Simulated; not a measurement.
## Frequency calculation, with input and output: GeHCl$_{3}$

GeHCl$_{3}$, SMILES [Cl][GeH]([Cl])[Cl], computed with HF/3-21G, RHF.

The geometry was optimised with HF/3-21G. Figures and captions count atoms from 1; the log counts them from 0 in places.

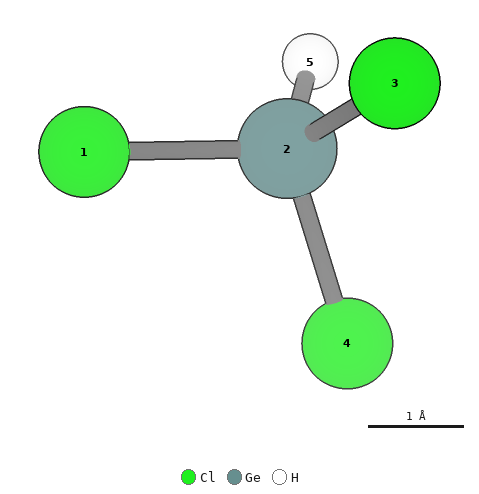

**Figure 1.** The structure (ball-and-stick view, seen at a tilt; atoms are numbered from 1 in the order of the input). Sticks mark near contacts.

**Input file**
```yaml
basis:
  gaussian:
    orbitals: 3-21G.json
crystal:
  periodic: [false, false, false]
  atoms:
    - {symbol: Cl, position_ang: [-1.210108, -0.003719, 1.759912]}
    - {symbol: Ge, position_ang: [0.115023, 0.104987, 0.008218]}
    - {symbol: Cl, position_ang: [1.163389, -1.817978, -0.190086]}
    - {symbol: Cl, position_ang: [-1.124598, 0.408208, -1.782755]}
    - {symbol: H, position_ang: [1.106394, 1.235002, 0.163512]}
hamiltonian:
  xc: hf
phonons:
  temperatures: {t_min: 298.15, t_max: 298.15, t_step: 1}
```

Launched with:
```bash
dft run in.yaml --threads 1 --pin off --max-ram 3480MiB --events-out events.jsonl --progress --plain --runs-dir runs
```

**What the program printed**
```
Functional definition: HF
  name "HF"
  exchange = exact_x
  correlation = 0
721 factors; integrals over basis functions are off by at most 2.0e-4 eV
mean field evaluation 1: about -93549.7453 eV, gradient 2.1e1 eV
mean field evaluation 2: about -93549.7524 eV, gradient 2.1e1 eV
mean field evaluation 4: about -93551.6253 eV, gradient 1.2e0 eV
mean field evaluation 8: about -93551.6358 eV, gradient 4.5e-5 eV
mean field -93551.63575951 eV, -3437.9592025859 hartree, gradient 5.4e-6 eV, S^2 0.000000; 0 other end points of the search recorded, 0 dependent functions left out
the calculation of the forces begins
reference -93551.63575951 eV, -3437.9592025859 hartree; 42, 42 occupied and 22, 22 virtual orbitals, 721 factors
these checks for a lower state are left out or cut short: stability, starts, cluster_reference, orbital_swaps, neighbouring_geometries, increment
721 factors; integrals over basis functions are off by at most 2.0e-4 eV
mean field evaluation 16: about -93551.6357 eV, gradient 1.9e-4 eV
mean field -93551.63573957 eV, -3437.9592018531 hartree, gradient 1.9e-6 eV, S^2 0.000000; 0 other end points of the search recorded, 0 dependent functions left out
[... from here on the field's lines of each further geometry are left out, up to the last ...]
the calculation of the forces begins
reference -93551.63575268 eV, -3437.9592023349 hartree; 42, 42 occupied and 22, 22 virtual orbitals, 721 factors
these checks for a lower state are left out or cut short: stability, starts, cluster_reference, orbital_swaps, neighbouring_geometries, increment
721 factors; integrals over basis functions are off by at most 2.0e-4 eV
mean field -93551.63575263 eV, -3437.9592023328 hartree, gradient 1.3e-6 eV, S^2 0.000000; 0 other end points of the search recorded, 0 dependent functions left out
the calculation of the forces begins
reference -93551.63575263 eV, -3437.9592023328 hartree; 42, 42 occupied and 22, 22 virtual orbitals, 721 factors
Total energy: -93551.63575951 eV, -3437.9592025859 hartree
Atom 0 at    -1.210108    -0.003719     1.759912 Å, force     0.000798     0.000312    -0.000687 eV/Å
Atom 1 at     0.115023     0.104987     0.008218 Å, force    -0.000959    -0.001035    -0.000123 eV/Å
Atom 2 at     1.163389    -1.817978    -0.190086 Å, force    -0.000145     0.000938     0.000135 eV/Å
Atom 3 at    -1.124598     0.408208    -1.782755 Å, force     0.000629     0.000152     0.000660 eV/Å
Atom 4 at     1.106394     1.235002     0.163512 Å, force    -0.000323    -0.000367     0.000014 eV/Å
Dipole moment:     0.402163     0.458402     0.063018 e Å
Vibrations: 143.15 143.15 177.02 406.80 448.08 448.08 747.28 747.30 2281.79 cm⁻¹, zero-point energy 0.343600 eV
```

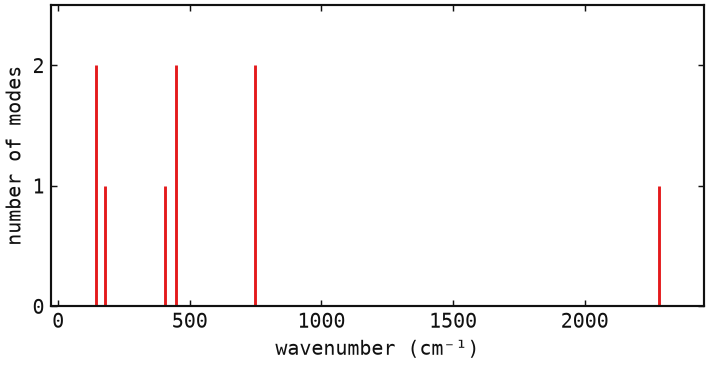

**Figure 2.** Harmonic vibrational wavenumbers from the force constants; neighbouring modes closer than 10 cm⁻¹ are counted in one stick. 9 modes from 143 to 2282 cm⁻¹, none imaginary.

**Summary**

- outcome: converged
- total energy: −3437.959203 hartree
- basis functions: 64
- largest force: 0.001 eV/Å
- zero-point energy: 0.012627 hartree
- dipole moment: 2.94 D
- wavenumbers, lowest and highest: 143 and 2282 cm⁻¹
- hardware: 1 thread of Arm Neoverse V1, 112 GiB of memory available, shared host
- wall time: 31 s
- peak memory: 0.14 GiB
